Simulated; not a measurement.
# AlB2H5O (SMILES B[O][AlH][BH2]): what the fields show

Input file:

```
crystal:
  periodic: [false, false, false]
  atoms:
    - {symbol: B, position_ang: [-0.500297, 1.741392, -1.308665]}
    - {symbol: O, position_ang: [0.119158, 0.722006, -0.717450]}
    - {symbol: Al, position_ang: [0.894157, -0.575978, 0.044511]}
    - {symbol: B, position_ang: [-0.192327, -1.603394, 1.548447]}
    - {symbol: H, position_ang: [-1.161177, 1.545089, -2.297178]}
    - {symbol: H, position_ang: [-0.397308, 2.850093, -0.847539]}
    - {symbol: H, position_ang: [2.366625, -0.888027, -0.453773]}
    - {symbol: H, position_ang: [-0.893120, -2.546350, 1.309261]}
    - {symbol: H, position_ang: [-0.147410, -1.291231, 2.705185]}
basis:
  gaussian: {orbitals: def2-TZVPP}
hamiltonian: {xc: pbe0, dispersion: d4}
output: {orbitals: {seedname: orbitals}}
```

Command:

```sh
dft run in.yaml --threads 2 --pin off --events-out ev --progress --plain --max-ram 4352MiB
```

Geometry: PBE0-D4/def2-TZVP.

All numbers below come from RKS PBE0-D4/def2-TZVPP.

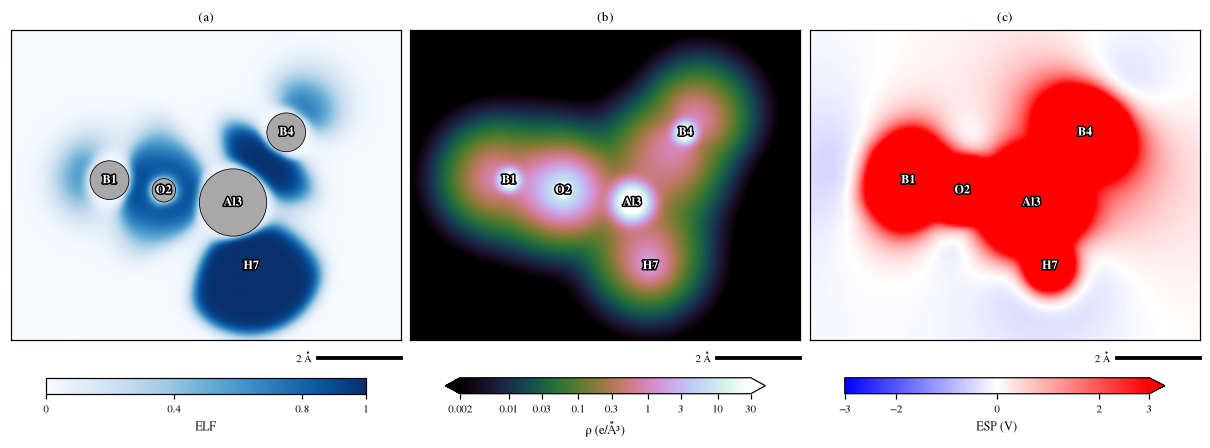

Figure 1. (a) ELF; (b) total electron density; (c) molecular electrostatic potential on the plane of atoms O2, Al3 and H7. Grey discs cover the atomic cores in the ELF map.

### Read the bonding off the picture.

The plane passes through B, O, Al and H nuclei.
B–O (1.33 Å): ρ is about 2.2 e/Å³ halfway; the ELF peaks at about 0.90 between the atoms: a polar covalent bond.
Al–O (1.69 Å): ρ at the midpoint is about 0.87 e/Å³; the ELF peaks at about 0.85 in the valence shell of O, 0.6 Å from its nucleus, and is about 0.45 at the midpoint.
Al–B (2.12 Å): ρ is about 0.6 e/Å³ halfway; the ELF peaks at about 1 between the atoms: a covalent bond.
Al–H (1.59 Å): ρ is about 0.55 e/Å³ halfway; the ELF climbs to about 1 towards the hydrogen.
In this plane, outside the dense part of the molecule, the potential is most negative (−0.5 V) near H5, which lies off the plane.

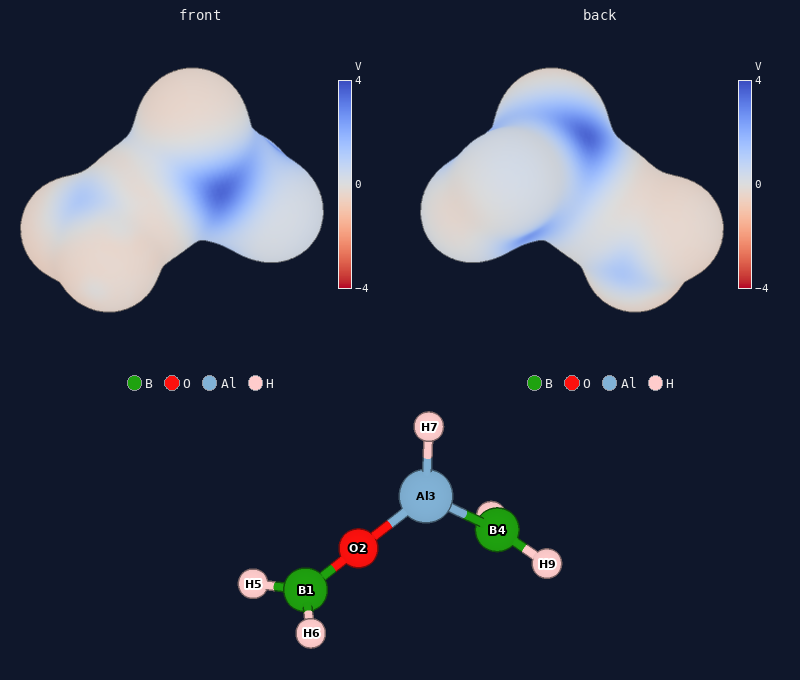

Figure 2. The molecular electrostatic potential painted on the density surface at 0.002 e/bohr³, seen from the front and from behind; the colour scale runs from red (negative) to blue (positive). The bare structure is drawn below in the same view.

### Which sites attract a positive test charge, and which a negative one?

A positive charge is drawn to the negative regions and a negative charge to the positive ones. The most negative region (about −0.5 V) lies over H5 and H6, the most positive (about +3.4 V) over Al3.

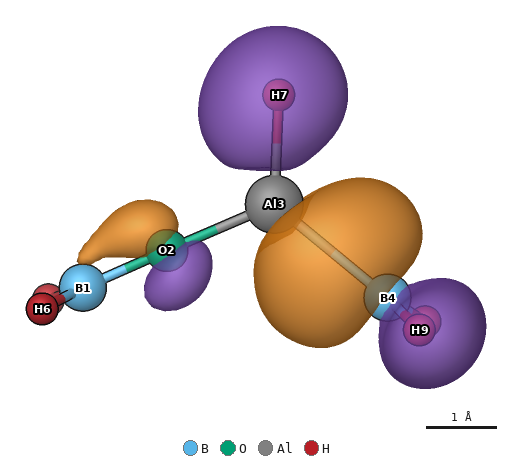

Figure 3. The HOMO at ±0.1 Å⁻³ᐟ² (orange and purple are the two phases), seen across its widest extent.

### What is the character of this orbital?

It lies mainly on B4 (about 35 %), Al3 (about 30 %) and H7 (about 20 %). Its energy is −7.73 eV.

Time and hardware: the PBE0-D4/def2-TZVPP single point behind this (9 atoms in its input) took 2.1 s (wall time) on 2 threads of Arm Neoverse V2. The host was shared, so the time is rough. The program was a development build.
